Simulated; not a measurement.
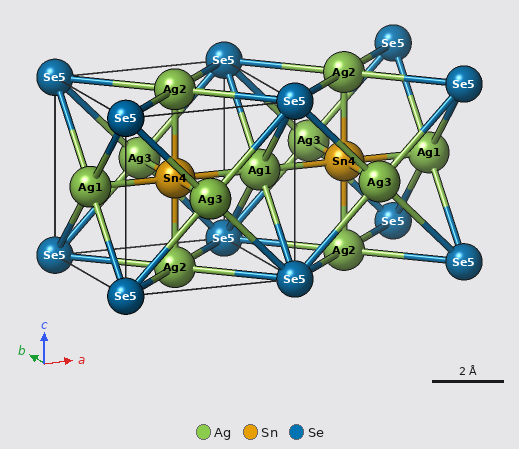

Figure 1. The input geometry of run 1 (ball-and-stick view of the cell of the calculation, repeated 2 × 1 × 1, seen slightly off an axis; atoms are numbered from 1 in the order of the input). An atom can appear more than once, as a periodic image.

**Two runs on Ag₃SnSe**

System: Ag₃SnSe (Pm-3m, 5 atoms in the cell).
Method of run 1: DFT PBE, scalar-relativistic, plane waves, PAW, spin-polarised.

The structure was made by a generator, so it may or may not be a known phase. Text and figures count atoms from 1; the logs count them from 0 in places.

## The input, run 1
```yaml
crystal:
  lattice:
    - [5.2201273352, 0.0, 0.0]
    - [0.0, 5.2201273352, 0.0]
    - [0.0, 0.0, 5.2201273352]
  atoms:
    - { symbol: Ag, position: [0.0, 0.5, 0.5], spin: 1.0 }
    - { symbol: Ag, position: [0.5, 0.5, 0.0], spin: 1.0 }
    - { symbol: Ag, position: [0.5, 0.0, 0.5], spin: 1.0 }
    - { symbol: Sn, position: [0.5, 0.5, 0.5] }
    - { symbol: Se, position: [0.0, 0.0, 0.0] }
basis:
  ecutwfc: 420
kpoints:
  mp_grid: { grid: [4, 4, 4] }
hamiltonian:
  xc: pbe
scf:
  occupations: { method: gaussian, width: 0.1 }
  lower_state_search: "off"
output:
  forces: true
  stress: true
  eigenvalues: true
  populations: true
magnetization:
  spin_polarized: true
```

Launched with:
```bash
dft run input.yaml --threads 1 --pin off --max-ram 2560MiB --backend cpu --events-out ev --progress --plain --runs-dir out
```

Hardware: 1 thread of Intel Xeon (Granite Rapids), 12 GiB of memory available, shared host.

## Output, shortened to warnings, some set-up lines, iterations and results (run 1)
```
Basis set: ecut = 420 eV, 2801 PW (Γ), exchange–correlation on 72×72×72 points (8 copies of the dense FFT grid, shifted against one another)
Symmetry: 48 space group operations
k-points: 10 of 64
Initial density: superposition of atomic densities (chi_scale 0.1, normalization cell, long waves kept (reshape's long-wave potential 0.03 eV rms))
[...]
SCF iter   1: F=—  HF=-34262.286359 eV  |F-HF|=—  |Δ(HF+E_count)|=         —  Δρ=4.51e-2 (↑4.51e-2 ↓4.50e-2)  dr2=8.83e0  dr2_m=2.06e0  M=0.399 μB ∫|m|=0.430 μB  β_m=0.30  …
SCF iter   2: F=—  HF=-34261.629658 eV  |F-HF|=—  |Δ(HF+E_count)|=   6.57e-1  Δρ=3.24e-2 (↑3.24e-2 ↓3.01e-2)  dr2=3.37e0  dr2_m=1.04e0  M=0.497 μB ∫|m|=0.504 μB  β_m=0.30  …
SCF iter   3: F=—  HF=-34261.306652 eV  |F-HF|=—  |Δ(HF+E_count)|=   3.23e-1  Δρ=2.21e-2 (↑2.21e-2 ↓2.01e-2)  dr2=2.15e-1  dr2_m=5.41e-1  M=0.476 μB ∫|m|=0.484 μB  β_m=0.30  …
SCF iter   4: F=—  HF=-34261.343725 eV  |F-HF|=—  |Δ(HF+E_count)|=   3.71e-2  Δρ=1.56e-2 (↑1.55e-2 ↓1.56e-2)  dr2=3.21e-1  dr2_m=2.92e-1  M=0.439 μB ∫|m|=0.447 μB  β_m=0.30  …
SCF iter   5: F=—  HF=-34261.336504 eV  |F-HF|=—  |Δ(HF+E_count)|=   7.22e-3  Δρ=1.19e-2 (↑1.05e-2 ↓1.19e-2)  dr2=6.41e-2  dr2_m=1.57e-1  M=0.384 μB ∫|m|=0.393 μB  β_m=0.30  …
[... 10 lines ...]
SCF iter  16: F=-34261.362664 eV  HF=-34261.362664 eV  |F-HF|=1.52e-8  |Δ(HF+E_count)|=   2.75e-6  Δρ=5.81e-6 (↑5.81e-6 ↓5.33e-6)  dr2=7.22e-8  dr2_m=3.15e-8  M=0.556 μB …
SCF iter  17: F=-34261.362664 eV  HF=-34261.362664 eV  |F-HF|=3.58e-9  |Δ(HF+E_count)|=   2.61e-7  Δρ=2.96e-6 (↑2.96e-6 ↓2.71e-6)  dr2=2.02e-8  dr2_m=8.61e-9  M=0.558 μB …
SCF iter  18: F=-34261.362664 eV  HF=-34261.362664 eV  |F-HF|=4.51e-10  |Δ(HF+E_count)|=   9.53e-8  Δρ=5.67e-7 (↑5.08e-7 ↓5.67e-7)  dr2=1.95e-9  dr2_m=1.86e-10  M=0.560 μB …
SCF iter  19: F=-34261.362664 eV  HF=-34261.362664 eV  |F-HF|=7.28e-12  |Δ(HF+E_count)|=   1.72e-9  Δρ=2.58e-7 (↑2.18e-7 ↓2.58e-7)  dr2=1.36e-10  dr2_m=6.08e-11  M=0.560 μB …
SCF 1 converged in 19 iterations: F = -34261.362664 eV  dr2 = 1.36e-10
SCF converged after 19 iterations
Magnetization: 0.5604 μB (43.7802 up, 43.2198 down)
Absolute magnetization: 0.5644 μB (∫|ρ↑−ρ↓|, with the PAW one-centre terms)
Spin contamination: 0.0025 ħ² per cell (⟨S²⟩ above its minimum at these occupations)
Per-site moments (μB) at R_I (Å): [(0.021835407027202807, 1.076651262885), (0.021835407027202637, 1.076651262885), (0.021835407027202183, 1.076651262885), (0.04565719086157886, 1.076651262885), (0.30809765578976034, 1.5226148179180874)]
Free energy (F): -34261.362664 eV
Harris-Foulkes:  -34261.362664 eV  (|F-HF|=7.28e-12)
Internal energy: -34261.330243 eV  (E = F + TS)
E sigma→0 (E₀):  -34261.346453 eV
Entropy (-TS):   -0.032422 eV (-6.484 meV/atom)
Fermi energy:    7.951133 eV
--- Per-component energies (eV) ---
  E_band       = -1701.168734
  E_kinetic    = 1883.859087
  E_local      = -13165.787500  (includes V_loc(G=0)·N_el)
  E_nonlocal   = -383.061644
  E_hartree    = 6117.654200
  E_xc         = -1034.615091
  E_vxc        = -889.682749  (∫ρ·V_xc dr)
  E_paw        = -17760.020606  (= ΣΔE_a)
  E_vpaw       = -1381.805558  (= ΣTr[D̂ρ^β])
  E_aug_tail   = 0.000381  (compensation charges beyond the density's cutoff)
  E_ewald      = -9919.359070
  E_smearing   = -0.032422  (= −TS)
  E_closure    = 0.000000  (closes the sum)
  Σ components = -34261.362664   (vs F -34261.362664, Δ=0.00e0)
--- Forces (eV/Å), atoms counted from 1 ---
  atom   1  Ag     0.00000000    -0.00000000    -0.00000000
  atom   2  Ag     0.00000000    -0.00000000     0.00000000
  atom   3  Ag     0.00000000    -0.00000000    -0.00000000
  atom   4  Sn     0.00000000     0.00000000     0.00000000
  atom   5  Se     0.00000000     0.00000000    -0.00000000
  max |Σ_I F_I| component: 3.28e-28 eV/Å
--- Stress (GPa, compression-positive) ---
        0.093583      -0.000000       0.000000
       -0.000000       0.093583       0.000000
        0.000000       0.000000       0.093583
  P = ⅓ Tr σ = 0.0936 GPa (0.936 kbar)
--- Löwdin populations: 5 sites ---
  site symbol       q [e]    m [muB]
     0     Ag     18.5269     0.0158
     1     Ag     18.5269     0.0158
     2     Ag     18.5269     0.0158
     3     Sn     14.7126     0.1679
     4     Se     16.4762     0.3466
  spilling = 0.002650 (of n_electrons = 87.000000)
```

For run 2 the input was changed thus:
```diff
-    - [5.2201273352, 0.0, 0.0]
-    - [0.0, 5.2201273352, 0.0]
-    - [0.0, 0.0, 5.2201273352]
+    - [4.55334831, 0.0, 0.0]
+    - [0.0, 4.70023051, 0.0]
+    - [0.0, 0.0, 4.94816763]
```

Predict how the results change.

With the same functional and potentials, run 2 lies 470.4 meV per atom higher. The net moment of the cell goes from 0.56 to 0.00 μB. The pressure goes from 0.09 to 25.88 GPa. The volume per atom goes from 28.45 to 21.18 Å³. The SCF takes 17 iterations against 19. The irreducible k-points go from 10 to 27. The plane waves at Γ go from 2801 to 2057. On the same kind of shared host run 2 took about 1.7 times as long.

## Output, shortened to warnings, some set-up lines, iterations and results (run 2)
```
WARN: the starting moments were not kept: the SCF closed with an absolute magnetisation of 2.3e-5 μB, where they sum to 3 μB in size (3 sites). That is at most 0.1 of that sum. Measured as dr2_m measures the in/out step, that magnetisation stands 3.3e-11 eV from none, at or under the dr2_threshold of 1.0e-7 eV: it is no larger than a step whose dr2_m would equal this threshold. The system may …
Basis set: ecut = 420 eV, 2057 PW (Γ), exchange–correlation on 64×64×72 points (8 copies of the dense FFT grid, shifted against one another)
Symmetry: 8 space group operations
k-points: 27 of 64
Initial density: superposition of atomic densities (chi_scale 0.1, normalization cell, long waves kept (reshape's long-wave potential 0.01 eV rms))
[...]
SCF iter   1: F=—  HF=-34259.861593 eV  |F-HF|=—  |Δ(HF+E_count)|=         —  Δρ=5.66e-2 (↑5.66e-2 ↓4.59e-2)  dr2=6.10e0  dr2_m=2.03e0  M=0.323 μB ∫|m|=0.349 μB  β_m=0.30  …
SCF iter   2: F=—  HF=-34259.412320 eV  |F-HF|=—  |Δ(HF+E_count)|=   4.49e-1  Δρ=4.03e-2 (↑4.03e-2 ↓3.28e-2)  dr2=2.90e0  dr2_m=1.05e0  M=0.302 μB ∫|m|=0.314 μB  β_m=0.30  …
SCF iter   3: F=—  HF=-34258.940426 eV  |F-HF|=—  |Δ(HF+E_count)|=   4.72e-1  Δρ=2.54e-2 (↑2.35e-2 ↓2.54e-2)  dr2=7.56e-2  dr2_m=5.56e-1  M=0.264 μB ∫|m|=0.271 μB  β_m=0.30  …
SCF iter   4: F=—  HF=-34258.956000 eV  |F-HF|=—  |Δ(HF+E_count)|=   1.56e-2  Δρ=1.79e-2 (↑1.74e-2 ↓1.79e-2)  dr2=4.07e-2  dr2_m=2.95e-1  M=0.230 μB ∫|m|=0.236 μB  β_m=0.30  …
SCF iter   5: F=—  HF=-34258.980537 eV  |F-HF|=—  |Δ(HF+E_count)|=   2.45e-2  Δρ=1.31e-2 (↑1.25e-2 ↓1.31e-2)  dr2=5.13e-3  dr2_m=1.58e-1  M=0.187 μB ∫|m|=0.192 μB  β_m=0.30  …
[... 8 lines ...]
SCF iter  14: F=—  HF=-34259.010564 eV  |F-HF|=—  |Δ(HF+E_count)|=   5.87e-7  Δρ=5.94e-6 (↑5.00e-6 ↓5.94e-6)  dr2=1.24e-7  dr2_m=1.47e-8  M=0.001 μB ∫|m|=0.001 μB  β_m=0.99  …
SCF iter  15: F=-34259.010564 eV  HF=-34259.010564 eV  |F-HF|=1.15e-9  |Δ(HF+E_count)|=   7.13e-8  Δρ=1.71e-6 (↑1.64e-6 ↓1.71e-6)  dr2=7.25e-9  dr2_m=1.69e-9  M=0.000 μB …
SCF iter  16: F=-34259.010564 eV  HF=-34259.010564 eV  |F-HF|=5.46e-10  |Δ(HF+E_count)|=   7.72e-9  Δρ=7.41e-7 (↑7.41e-7 ↓6.50e-7)  dr2=1.86e-9  dr2_m=1.36e-10  M=0.000 μB …
SCF iter  17: F=-34259.010564 eV  HF=-34259.010564 eV  |F-HF|=5.09e-11  |Δ(HF+E_count)|=  5.02e-10  Δρ=2.93e-7 (↑2.75e-7 ↓2.93e-7)  dr2=4.34e-10  dr2_m=1.32e-11  M=0.000 μB …
SCF 1 converged in 17 iterations: F = -34259.010564 eV  dr2 = 4.34e-10
SCF converged after 17 iterations
Magnetization: 0.0000 μB (43.5000 up, 43.5000 down)
Absolute magnetization: 0.0000 μB (∫|ρ↑−ρ↓|, with the PAW one-centre terms)
Spin contamination: 0.0000 ħ² per cell (⟨S²⟩ above its minimum at these occupations)
Per-site moments (μB) at R_I (Å): [(1.0843090593534358e-6, 0.9391280889375), (7.366977197608697e-7, 1.0205595736875002), (1.3620989483989195e-6, 0.9694225426874999), (1.8587914017344192e-6, 0.9391280889375), (7.700484799715381e-6, 1.3497190943681945)]
Free energy (F): -34259.010564 eV
Harris-Foulkes:  -34259.010564 eV  (|F-HF|=5.09e-11)
Internal energy: -34258.986013 eV  (E = F + TS)
E sigma→0 (E₀):  -34258.998288 eV
Entropy (-TS):   -0.024550 eV (-4.910 meV/atom)
Fermi energy:    12.799008 eV
--- Per-component energies (eV) ---
  E_band       = -1358.484678
  E_kinetic    = 1901.794751
  E_local      = -11485.519703  (includes V_loc(G=0)·N_el)
  E_nonlocal   = -384.566901
  E_hartree    = 5446.011764
  E_xc         = -1044.432222
  E_vxc        = -903.152363  (∫ρ·V_xc dr)
  E_paw        = -17758.668939  (= ΣΔE_a)
  E_vpaw       = -1379.063854  (= ΣTr[D̂ρ^β])
  E_aug_tail   = 0.000309  (compensation charges beyond the density's cutoff)
  E_ewald      = -10933.605072
  E_smearing   = -0.024550  (= −TS)
  E_closure    = -0.000000  (closes the sum)
  Σ components = -34259.010564   (vs F -34259.010564, Δ=0.00e0)
--- Forces (eV/Å), atoms counted from 1 ---
  atom   1  Ag     0.00000000     0.00000000     0.00000000
  atom   2  Ag     0.00000000     0.00000000     0.00000000
  atom   3  Ag    -0.00000000     0.00000000     0.00000000
  atom   4  Sn     0.00000000     0.00000000     0.00000000
  atom   5  Se     0.00000000     0.00000000     0.00000000
  max |Σ_I F_I| component: 1.58e-29 eV/Å
--- Stress (GPa, compression-positive) ---
       35.836659       0.000000       0.000000
        0.000000      26.209603       0.000000
        0.000000       0.000000      15.606315
  P = ⅓ Tr σ = 25.8842 GPa (258.842 kbar)
--- Löwdin populations: 5 sites ---
  site symbol       q [e]    m [muB]
     0     Ag     18.4744     0.0000
     1     Ag     18.4426     0.0000
     2     Ag     18.4631     0.0000
     3     Sn     14.7659     0.0000
     4     Se     16.5321     0.0000
  spilling = 0.003699 (of n_electrons = 87.000000)
```

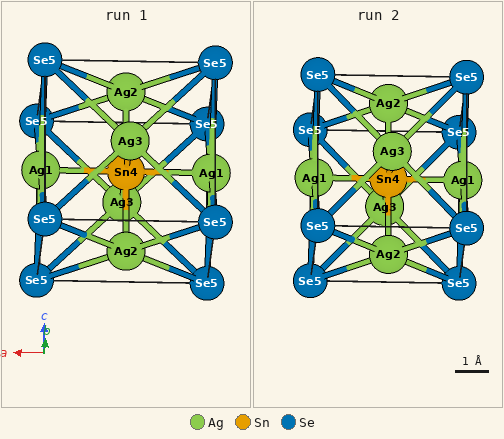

Figure 2. The two input geometries at one scale (ball-and-stick view of the cell of the calculation, seen at an oblique angle). No atom moves by more than 0.005 Å relative to the cell. The volume changes by −25.6 %, with a 5.220 → 4.553 Å (−12.8 %), b 5.220 → 4.700 Å (−10.0 %), c 5.220 → 4.948 Å (−5.2 %). Among the contacts that change: Ag2–Se5 3.691 → 3.272 Å, Ag1–Sn4 2.610 → 2.277 Å, Ag3–Se5 3.691 → 3.362 Å, Ag1–Se5 3.691 → 3.412 Å.

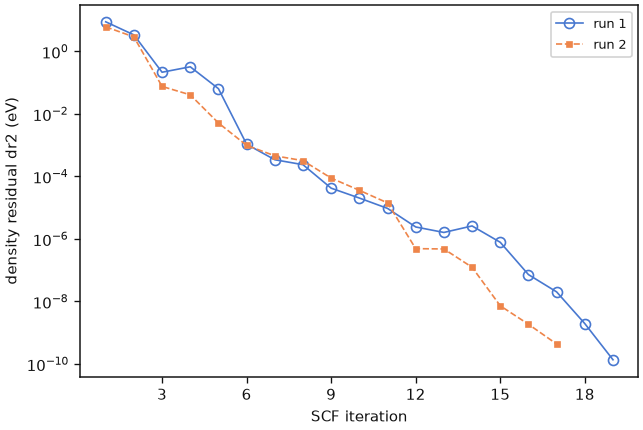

Figure 3. Convergence of the two runs: density residual dr2 against the SCF iteration. Run 1 takes 19 iterations in all, and run 2 takes 17.

## The two runs side by side

| quantity | run 1 | run 2 |
| --- | --- | --- |
| outcome | converged | converged |
| free energy per atom (eV) | −6852.2725 | −6851.8021 |
| energy per atom, smearing taken to zero (eV) | −6852.2693 | −6851.7997 |
| gap on the mesh (eV) | 0.00 | 0.00 |
| net moment of the cell (μB) | 0.56 | 0.00 |
| absolute moment of the cell (μB) | 0.56 | 0.00 |
| pressure (GPa) | 0.09 | 25.88 |
| volume per atom (Å³) | 28.45 | 21.18 |
| largest force (eV/Å) | 0.000 | 0.000 |
| SCF iterations | 19 | 17 |
| irreducible k-points | 10 | 27 |
| plane waves at Γ | 2801 | 2057 |
| wall time (shared host) | 8.4 s | 14 s |

For run 2: Warnings: some starting moments were not kept.
